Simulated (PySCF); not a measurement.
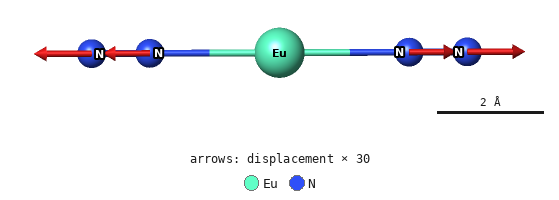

This is a relaxation of EuN₄ (charge +3). The starting structure is drawn; red arrows show the displacements, magnified 30 times. The two geometries are superimposed by the best rigid fit.

The picture is a ball-and-stick view, seen face on.

Level of theory: PySCF, RKS TPSS, Eu lcecp-1-SVP with ECP52, N def2-SVP; non-relativistic Hamiltonian with scalar-relativistic core potentials; density fitting.

Input
```
mol = gto.M(atom='''
Eu     0.00000     0.00000     0.00000
N      0.00000     0.00000     2.46860
N      0.00000     0.00000     3.57860
N      0.00000     0.00000    -2.46860
N      0.00000     0.00000    -3.57860''',
    basis={'Eu': 'lcecp-1-SVP', 'N': 'def2-SVP'},
    ecp={'Eu': 'lcecp-1-SVP'},
    charge=3, spin=0)
mf = dft.RKS(mol, xc='TPSS')
mf.grids.atom_grid = (50, 194)  # f atoms: at least (60, 302), unpruned
mf = mf.density_fit()  # Eu AutoAux, N def2-universal-JKFIT
mf.conv_tol = 1e-08; mf.max_cycle = 55
mf.kernel(dm0)
# quasi-Newton relaxation in Cartesian coordinates to a largest gradient under 0.00045 Eh/bohr, steps kept in the point group
```

Launched with:
```bash
OMP_NUM_THREADS=2 python run.py
```

What happened in the run?

The largest moves after the best rigid fit, 0.037 Å, are those of N3 and N5. Eu stays in place. Some distances before and after: Eu1–N2 2.469 → 2.499 Å, N2–N3 1.110 → 1.117 Å. After 5 geometry steps the energy has fallen by 0.013 eV. Largest force component: 1 eV/Å at the start, 0.0056 eV/Å at the end.

The PySCF run behind this (5 atoms in its input) took 14 s of wall time on 2 threads of Intel Xeon 6975P-C (Granite Rapids). The host was shared with other jobs.
